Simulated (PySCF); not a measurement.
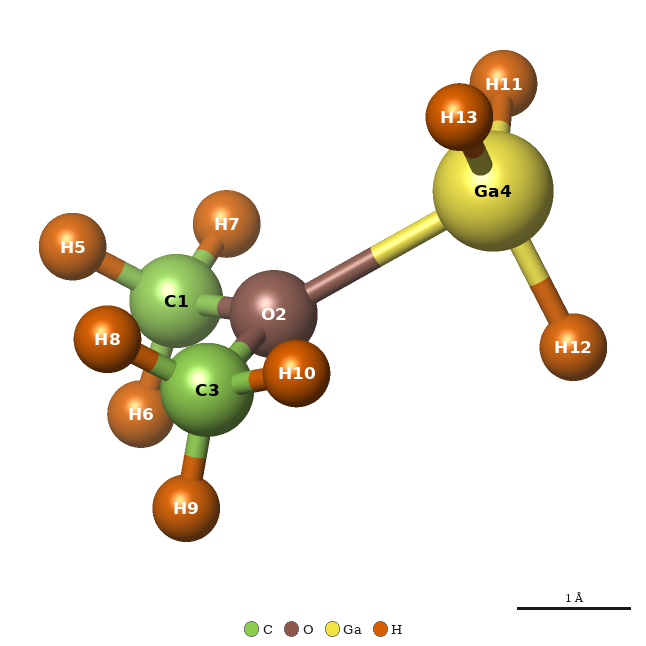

Atoms carry their numbers in the input. Geometry: a frame of a GFN2-xTB molecular-dynamics simulation, not a minimum.

Give the bond lengths.

```csv
bond,length (Å)
C1–O2,1.380
C1–H5,1.075
C1–H6,1.118
C1–H7,1.123
O2–C3,1.416
O2–Ga4,2.281
C3–H8,1.082
C3–H9,1.093
C3–H10,1.126
Ga4–H11,1.578
Ga4–H12,1.573
Ga4–H13,1.522
```

Run time: the PBE0/pcSseg-1 NMR shielding run behind this (13 atoms in its input) took 32 s of wall time on one thread (processor not recorded).
